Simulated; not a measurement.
GeH₃O₂F: several calculations on one system

**1. Relaxation**

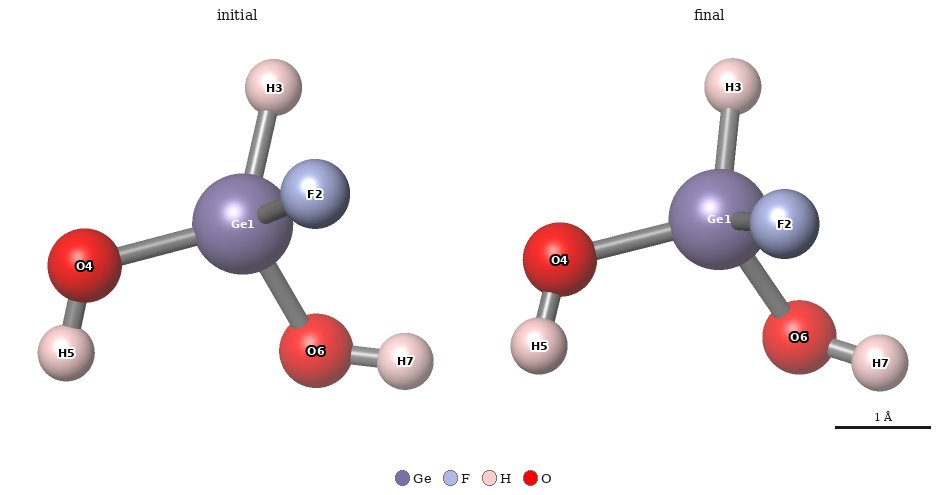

The structure of GeH₃O₂F before (left) and after (right) a relaxation, at one scale.

The picture is a ball-and-stick view, seen at a tilt.

The run was meant to prepare an end point of a later path (reaction) calculation, from a guessed geometry; whether the relaxed structure still is that end point isn't judged here.

Computed with RHF/def2-SVP.

Input
```yaml
crystal:
  periodic: [false, false, false]
  atoms:
    - { symbol: Ge, position_ang: [0.106525, 0.010009, 0.042549] }
    - { symbol: F, position_ang: [0.43202, 0.030591, 1.699799] }
    - { symbol: H, position_ang: [1.606289, -0.094536, -0.136859] }
    - { symbol: O, position_ang: [-0.677357, 1.432962, -0.540498] }
    - { symbol: H, position_ang: [-1.601177, 1.346488, -0.725701] }
    - { symbol: O, position_ang: [-0.956809, -1.307971, -0.336677] }
    - { symbol: H, position_ang: [-0.88069, -2.113943, 0.153286] }
basis:
  gaussian: { orbitals: def2-SVP }
hamiltonian:
  xc: hf
relax:
  f_tol: 0.03
  max_steps: 50
```

Run as
```bash
dft run input.yaml --threads 1 --pin off --max-ram 2048MiB --backend cpu --events-out ev --progress --plain --runs-dir out
```

Summarise the run.

The atom that moves furthest after the best rigid fit is F2 (0.33 Å). Largest moves by element: F 0.33 Å, H 0.26 Å, O 0.20 Å, Ge 0.06 Å. Some distances before and after: Ge1–F2 1.689 → 1.721 Å, Ge1–H3 1.514 → 1.509 Å, Ge1–O6 1.735 → 1.740 Å. Among the angles between lasting bonds that change: F2–Ge1–H3 85.8° → 108.7°, H3–Ge1–O4 117.8° → 109.8°, H3–Ge1–O6 121.9° → 115.5°. Among other motions, groups turn about Ge1–O6 by about 20°, Ge1–O4 by about 20°. After 6 accepted moves (7 points after the start) the energy has fallen by 0.421 eV. Largest force component: 1.9 eV/Å at the start, 0.02 eV/Å at the end. The line search rejected the trial step at point 4 of the run, counted from 0.

Limits of the set-up: Hartree-Fock leaves out electron correlation.

**2. Relaxation**

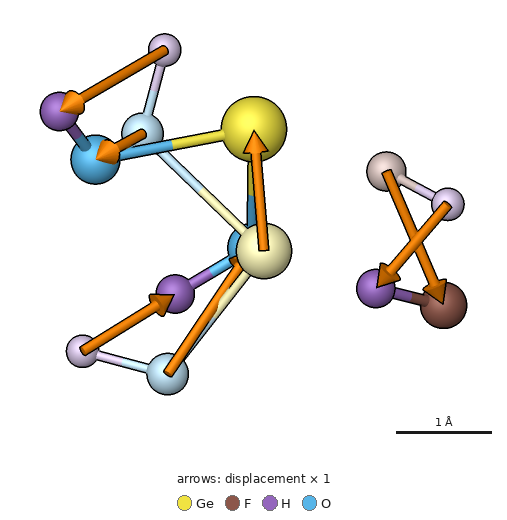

A relaxation of GeH3O2F. The starting structure is drawn faded, the final one solid; orange arrows show the displacements, at their true length. The two geometries are superimposed by the best rigid fit.

A ball-and-stick model, seen from a free direction.

The run was meant to prepare an end point of a later path (reaction) calculation, from a guessed geometry; whether the relaxed structure still is that end point isn't judged here.

These are results of RHF/def2-SVP, not measurements. Settings: no spin polarisation; force threshold 0.03 eV/Å; at most 50 steps.

Q: What did the optimiser do to the structure, and how much energy did it gain?

A: An O atom moves most after the best rigid fit: 1.69 Å. Largest moves by element: O 1.69 Å, H 1.66 Å, F 1.58 Å, Ge 1.29 Å. Some distances before and after: Ge–O 1.757 → 1.780 Å, Ge–O 1.777 → 1.769 Å, F–H 0.909 → 0.914 Å. The energy falls by 8.87 kcal/mol in 38 accepted moves (45 points after the start). The largest force component goes from 0.39 to 0.004 eV/Å. The line search rejected the trial steps at points 3, 7, 10, 13, 17, 22, 37 of the run, counted from 0. The forces were under the threshold at step 41 (counted from 0), but the run went on from there.

Limits of the set-up: the start holds two separate molecules, 2.8 Å apart at their closest, whose relative position is a soft coordinate and is computed without a dispersion correction; Hartree-Fock leaves out electron correlation.

**3. Path**

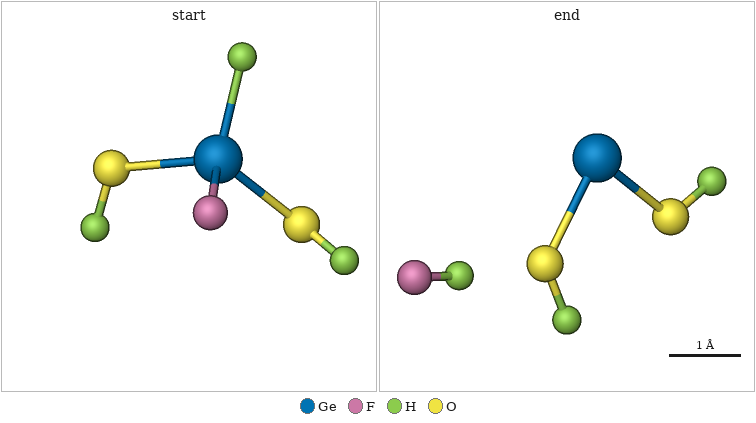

The two relaxed end points of a path for GeH3O2F. A ball-and-stick model, seen from a free direction.

Method: RHF/def2-SVP.

Set-up: 5 movable images; climbing image; force threshold 0.05 eV/Å; iteration limit 60.

Start:
```xyz
7

Ge    0.1620   -0.0173    0.0417
F     0.1120    0.0298    1.7609
H     1.6040   -0.0585   -0.3994
O    -0.6047    1.3975   -0.5932
H    -1.5486    1.4440   -0.5543
O    -0.7897   -1.4122   -0.3797
H    -0.9061   -2.0798    0.2800
```

End:
```xyz
7

Ge   -0.0594   -1.3840    0.1751
F     1.6295    2.1115    1.0774
H     0.9984    1.5542    0.7214
O    -0.1485    0.3912    0.0811
H    -0.9095    0.7466   -0.3632
O    -1.5846   -1.6187   -0.6897
H    -1.8971   -2.4972   -0.8461
```

What barrier does the band find between them, and by what path?

The highest point, image 1, lies 337.5 kJ/mol above the start and 238.9 kJ/mol above the end; the end is at +98.6 kJ/mol relative to the start. Breaking: Ge1–F2 (1.72 → 2.02 at the top → 3.99 Å), Ge1–H3 (1.51 → 1.62 at the top → 3.17 Å). Forming: F2–H3 (2.63 → 1.29 at the top → 0.91 Å). The band converged in 28 iterations. The largest component of the band force went from 17 to 0.029 eV/Å. The climbing image converged on the top of the path. Its vibrational analysis gives one imaginary mode (1863i cm⁻¹), as a transition state must have.

Energies of the converged images:

```
image  path (Å)  E (kJ/mol)
    0      0.00         0.0
    1      1.35       337.5
    2      2.49       134.1
    3      3.63       122.7
    4      4.78       104.9
    5      5.92       100.6
    6      7.06        98.6
```

The geometry at the top of the path:

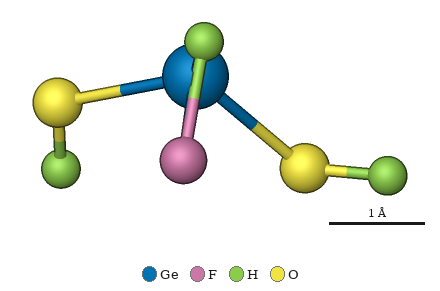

Limits of the set-up: Hartree-Fock leaves out electron correlation.

Cost: 6.5 min on 1 thread of Arm Neoverse N1 (shared host), peak memory 0.18 GiB.
